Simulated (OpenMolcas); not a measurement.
## Excited-state calculation of TlI (part 1 of 2)

System: TlI (thallium iodide), multiplicity 3, SMILES [I][Tl].
Method: CASPT2/ANO-RCC-VDZP, DKH2 (OpenMolcas 26.06).

The geometry is that of the parent species in another charge or spin state. The geometry comes from this level: PBE0-D4/def2-TZVP.

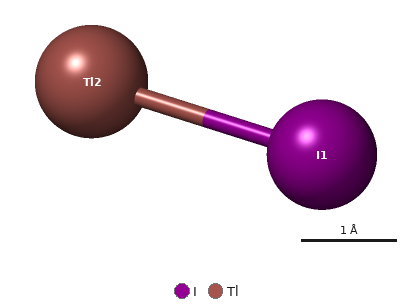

**Figure 1.** The structure (ball-and-stick view, seen at an oblique angle; atoms are numbered from 1 in the order of the input). Sticks mark near contacts.

Input:
```
&GATEWAY
  Coord
  2
  angstrom
  I        0.000000       0.000000      -0.008400
  Tl       0.000000       0.000000       2.832460
  Basis
  ANO-RCC-VDZP
  Group
  NoSym
  RICD

&SEWARD

&RASSCF
  FileOrb
  $CurrDir/step2.RasOrb
  Spin
  3
  Nactel
  2 0 0
  Inactive
  66
  Ras2
  2
  OrbListing
  Nothing
  OrbAppear
  Compact

&CASPT2
  IPEA
  0.1
  Imaginary
  0.2

&RASSI
  NrOfJobIphs
  1 all
  IphNames
  JOBMIX
  EJob
```

Launch command:
```bash
export MOLCAS_MEM=1860
pymolcas step6.input > step6.log
```

Log:
```
--- Start Module: gateway ---

                                              &GATEWAY

                       available to each process: 1.9 GB of memory, 1 thread

++    Symmetry information:
      ---------------------

                    Character Table for C1

                             E
                    a        1  x, y, xy, Rz, z, xz, Ry, yz, Rx, I
--

++    Basis set information:
      ----------------------

      Basis set label: I.ANO-RCC...6S5P3D1F.

      Electronic valence basis set:
      ------------------
      Associated Effective Charge  53.000000 au
      Associated Actual Charge     53.000000 au
      Nuclear Model: Point charge

      Shell  nPrim  nBasis  Cartesian Spherical Contaminant
         s      22       6        X
         p      19       5        X
         d      13       3                 X
         f       5       1                 X

      Basis set label: TL.ANO-RCC...7S6P4D2F1G.

      Electronic valence basis set:
      ------------------
      Associated Effective Charge  81.000000 au
      Associated Actual Charge     81.000000 au
      Nuclear Model: Point charge

      Shell  nPrim  nBasis  Cartesian Spherical Contaminant
         s      25       7        X
         p      22       6        X
         d      16       4                 X
         f      12       2                 X
         g       4       1                 X
--

++    Molecular structure info:
      -------------------------

                    ************************************************
                    **** Cartesian Coordinates / bohr, angstrom ****
                    ************************************************

     Center  Label                x              y              z                     x              y              z
        1      I1               0.000000       0.000000      -0.015874              0.000000       0.000000      -0.008400
        2      TL2              0.000000       0.000000       5.352574              0.000000       0.000000       2.832460
--

            Nuclear Potential Energy            799.67255157 au

--- Stop Module: gateway /rc=_RC_ALL_IS_WELL_ ---
--- Module gateway spent 52 seconds ---

--- Start Module: seward ---

                                              &SEWARD

                       available to each process: 1.9 GB of memory, 1 thread

               SEWARD will generate:
                  Multipole Moment integrals up to order  2
                  Kinetic Energy integrals
                  Nuclear Attraction integrals (point charge)
                  One-Electron Hamiltonian integrals
                  Velocity integrals
                  Relativistic Douglas-Kroll-Hess integrals:
                    - Parametrization         : EXP
                    - DKH order of Hamiltonian: 2
                    - DKH order of Properties : 0
                         - multipole moment operators
                         - electric potential operators
                         - contact operators
                  Orbital angular momentum around (  0.0000   0.0000   3.2998 )
                  Velocity quadrupole around (  0.0000   0.0000   3.2998 )
                  Atomic mean-field integrals
                  RI decomposed two-electron repulsion integrals stored Cholesky style
                   - acCD auxiliary basis
                   - CD Threshold:   1.00E-04

                   Integrals are discarded if absolute value <: 1.00E-14
                   Integral cutoff threshold is set to       <: 1.00E-16

            Nuclear Potential Energy            799.67255157 au

      Basis set specifications :
      Symmetry species         a
      Basis functions          111

--- Stop Module: seward /rc=_RC_ALL_IS_WELL_ ---
--- Module seward spent 13 seconds ---

--- Start Module: rasscf ---

                                              &RASSCF

                       available to each process: 1.9 GB of memory, 1 thread

      Header of the ONEINT file:
      --------------------------

      OrdInt status: non-squared

      Cartesian coordinates in angstrom:
      -----------------------------------------------------
      No.  Label        X            Y            Z
      -----------------------------------------------------
       1   I1         0.00000000   0.00000000  -0.00840000
       2   TL2        0.00000000   0.00000000   2.83246000
      -----------------------------------------------------
      Nuclear repulsion energy =  799.67255157

++    Wave function specifications:
      -----------------------------

      Number of closed shell electrons         132
      Number of electrons in active shells       2
      Max number of holes in RAS1 space          0
      Max nr of electrons in RAS3 space          0
      Number of inactive orbitals               66
      Number of active orbitals                  2
      Number of secondary orbitals              43
      Spin quantum number                      1.0
      State symmetry                             1
--

++    Orbital specifications:
      -----------------------

      Symmetry species                           1
                                                 a
      Frozen orbitals                            0
      Inactive orbitals                         66
      Active orbitals                            2
      RAS1 orbitals                              0
      RAS2 orbitals                              2
      RAS3 orbitals                              0
      Secondary orbitals                        43
      Deleted orbitals                           0
      Number of basis functions                111
--

++    CI expansion specifications:
      ----------------------------

      Number of CSFs                             1
      Number of determinants                     1
      Number of root(s) required                 1
      Root chosen for geometry opt.              1
      CI root used                               1

      highest root included in the CI            1
      max. size of the explicit Hamiltonian      1
--

++    Optimization specifications:
      ----------------------------

      RASSCF algorithm: LK RI/DF
      Maximum number of macro iterations       200
      Maximum number of SX iterations          100
      Threshold for RASSCF energy            1.000E-08
      Threshold for max MO rotation          1.000E-01
      Threshold for max BLB element          1.000E-04
      Level shift parameter                  5.000E-01
      Make Quasi-Newton update
--

      The MO-coefficients are taken from the file:
      step2.RasOrb
      Title: RASSCF average (pseudo-natural) orbitals

      Total molecular charge    0.00

      ************************************************************************************************************************
      *                                            Wave function control section                                             *
      ************************************************************************************************************************

                                         RASSCF iterations: Energy and convergence statistics
                                         ----------------------------------------------------

          iter iter root      energy       change     param      element    value   shift minimum  type update hh:mm:ss
 Nr of preliminary CI iterations:   1
      Total energies have been shifted. Add               -27000.00 au
        1   1    7    1  -337.16683209    0.00E+00   6.05E-02   64  67 1 -4.92E-02*  0.38   0.00    SX    NO    0:00:01
        2   1    7    1  -337.17684660   -1.00E-02*  3.94E-02   64  67 1 -3.15E-02*  0.38   0.00    SX    NO    0:00:00
        3   1    6    1  -337.18014358   -3.30E-03*  2.67E-02   64  67 1 -2.09E-02*  0.37   0.00    SX    NO    0:00:00
        4   1    6    1  -337.18137777   -1.23E-03*  1.78E-02   64  67 1 -1.37E-02*  0.37   0.00    SX    NO    0:00:00
        5   1    6    1  -337.18188451   -5.07E-04*  2.53E-02   64  67 1 -9.12E-03*  0.37   2.50    LS   YES    0:00:00
        6   1    6    1  -337.18223496   -3.50E-04*  1.06E-02   64  67 1 -2.58E-03*  0.37   1.30    QN   YES    0:00:00
        7   1    6    1  -337.18230096   -6.60E-05* -7.14E-03   64  68 1 -2.54E-03*  0.37   1.57    QN   YES    0:00:00
        8   1    6    1  -337.18234047   -3.95E-05* -6.23E-03   64  68 1 -1.74E-03*  0.37   1.53    QN   YES    0:00:00
        9   1    5    1  -337.18235635   -1.59E-05*  1.93E-03   64  68 1 -6.47E-04*  0.37   1.26    QN   YES    0:00:00
       10   1    5    1  -337.18235876   -2.41E-06* -4.85E-04   64  67 1  1.34E-04*  0.37   1.19    QN   YES    0:00:00
       11   1    4    1  -337.18235905   -2.90E-07*  1.22E-04   67  74 1 -8.15E-05   0.37   1.22    QN   YES    0:00:00
       12   1    4    1  -337.18235910   -4.57E-08* -6.07E-05   66  69 1 -2.64E-05   0.37   1.28    QN   YES    0:00:00
       13   1    4    1  -337.18235911   -7.74E-09   2.55E-05   68  81 1  1.00E-05   0.37   1.14    QN   YES    0:00:00
      Convergence after 13 iterations
       14   1    4    1  -337.18235911   -6.98E-10   2.55E-05   66  69 1 -3.93E-06   0.37   1.14    QN   YES    0:00:00

      ************************************************************************************************************************
                                                      Wave function printout:
                       occupation of active orbitals, and spin coupling of open shells (u,d: Spin up or down)
      ************************************************************************************************************************

      Note: transformation to natural orbitals
      has been made, which may change the order of the CSFs.

      printout of CI-coefficients larger than  0.05 for root  1
      energy=  -27337.182359
      conf/sym  11     Coeff  Weight
             1  uu   1.00000 1.00000

      Natural orbitals and occupation numbers for root  1
      sym 1:   1.000000   1.000000

      ************************************************************************************************************************
      *                                                    Final results                                                     *
      ************************************************************************************************************************

++    Final optimization conditions:
      ------------------------------

      Average CI energy                          -27337.18235911
      RASSCF energy for state  1                 -27337.18235911
      Super-CI energy                                -0.00000000
      RASSCF energy change                           -0.00000000
      Max change in MO coefficients              -3.052E-05
      Max non-diagonal density matrix element     2.546E-05
      Maximum BLB matrix element                 -3.933E-06
      (orbital pair  66,  69 in symmetry   1)
      Norm of electronic gradient            1.394E-05
--

      Final state energy(ies):
      ------------------------

::    RASSCF root number  1 Total energy: -27337.18235911
      Von Neumann Entropy (Root   1) =  1.00000

      Mulliken population analysis for root number:  1
      -----------------------------------------------

++    Molecular charges:
      ------------------

      Mulliken charges per centre
      ---------------------------

                I1      TL2
      Total   53.0626 80.9374

      N-E     -0.0626  0.0626

      Total electronic charge=  134.000000

      Total            charge=   -0.000000
--

      Expectation values of various properties for root number:  1
      -----------------------------------------------------------

++    Molecular properties:
      ---------------------

      Charge (e):
                      =   -0.0000
      Dipole Moment (debye):
      Origin of the operator (angstrom)=    0.0000    0.0000    1.7462
                   X= -5.2689E-08               Y=  1.9379E-09               Z=  7.2503E-01           Total=  7.2503E-01
      Quadrupole Moment (debye*angstrom):
      Origin of the operator (angstrom)=    0.0000    0.0000    1.7462
                  XX= -5.8073E+01              XY= -5.2156E-11              XZ= -6.0334E-07              YY= -5.8073E+01
                  YZ=  2.2138E-08              ZZ= -6.7326E+01
      In traceless form (debye*angstrom)
                  XX=  4.6262E+00              XY= -7.8234E-11              XZ= -9.0501E-07              YY=  4.6262E+00
                  YZ=  3.3207E-08              ZZ= -9.2523E+00
--

      Mulliken spin population analysis for root number:  1
      ---------------------------------------------------

++    Molecular charges:
      ------------------

      Mulliken spin population per centre
      ---------------------------

                I1      TL2
      Total    0.8375  1.1625

      Total electronic spin=    2.000000
--

      LoProp population analysis for root number:  1
      -----------------------------------------------

++    LoProp analysis:
      ----------------

++    Static properties:
      ------------------

      LoProp Charges per center

                   I1       TL2
      Nuclear     53.0000  81.0000
      Electronic -53.0441 -80.9559

      Total       -0.0441   0.0441
--

      Natural Bond Order analysis for root number:  1
```

Time and hardware: the OpenMolcas run behind this (2 atoms in its input) took 80 s (wall time) on one thread of Arm Neoverse V1. The host was shared with other jobs.
